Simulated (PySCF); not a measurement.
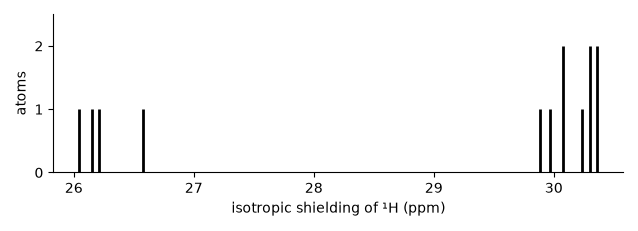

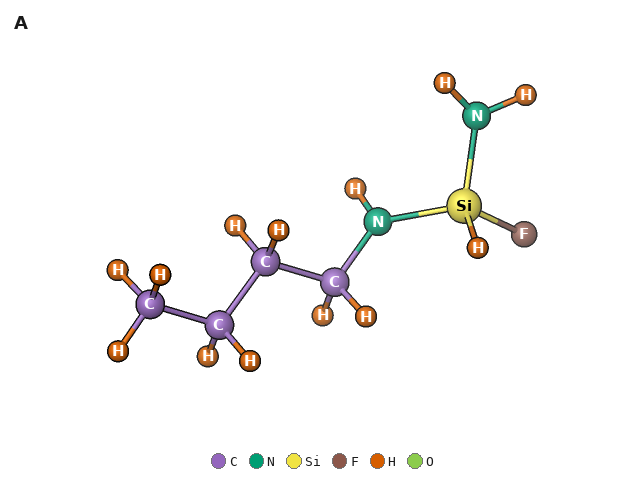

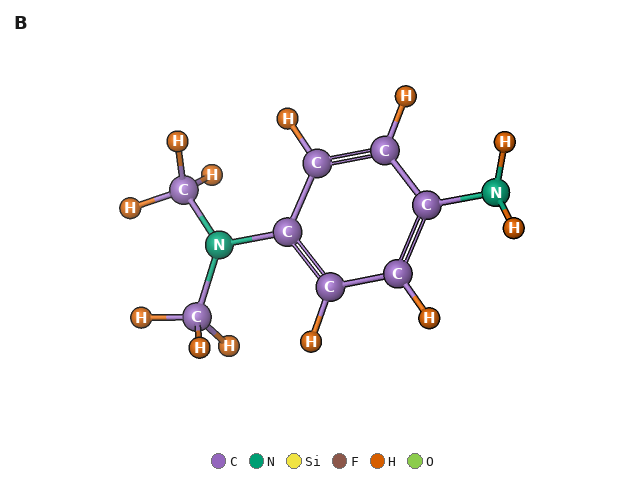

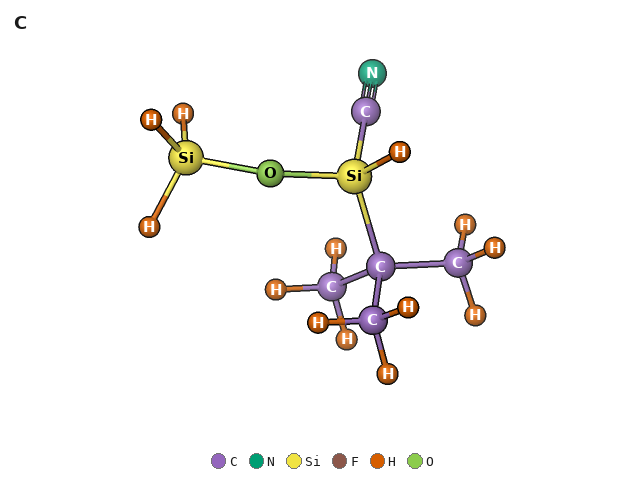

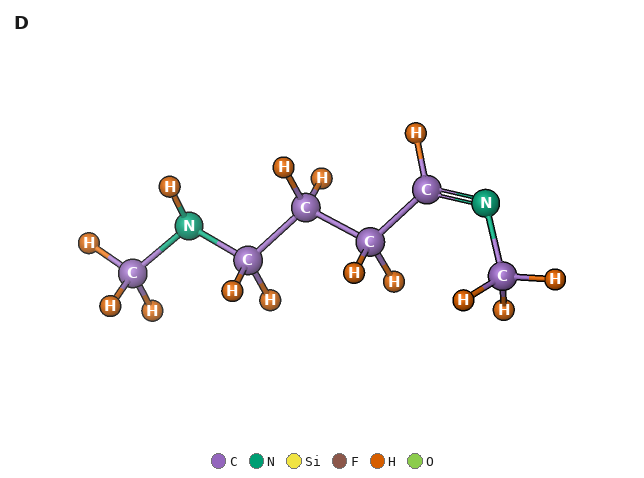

The sticks are computed shieldings of one of the molecules, for one fixed geometry (PBE0-D3(BJ)/def2-SVP) with near-equal lines merged to their mean. Low shielding means a high chemical shift. Method: GIAO PBE0/pcSseg-1 NMR shielding, non-relativistic, IEF-PCM benzene (PySCF 2.14.0).

**Which molecule gives this pattern?**

C, `CC(C)(C)[Si@@H](C#N)O[SiH3]`. Its 13 H atoms give lines at 26.04, 26.15, 26.21, 26.58, 29.88, 29.97, 30.08 (2 atoms), 30.23, 30.30 (2 atoms), 30.36 (2 atoms) ppm.

Timing: 4 timed runs behind this (PBE0/pcSseg-1 NMR shielding; inputs of 21 to 22 atoms) needed 18 to 80 s of wall time each, on one thread of various AMD EPYC and Intel Xeon processors. The hosts were shared with other jobs, which can slow a run.
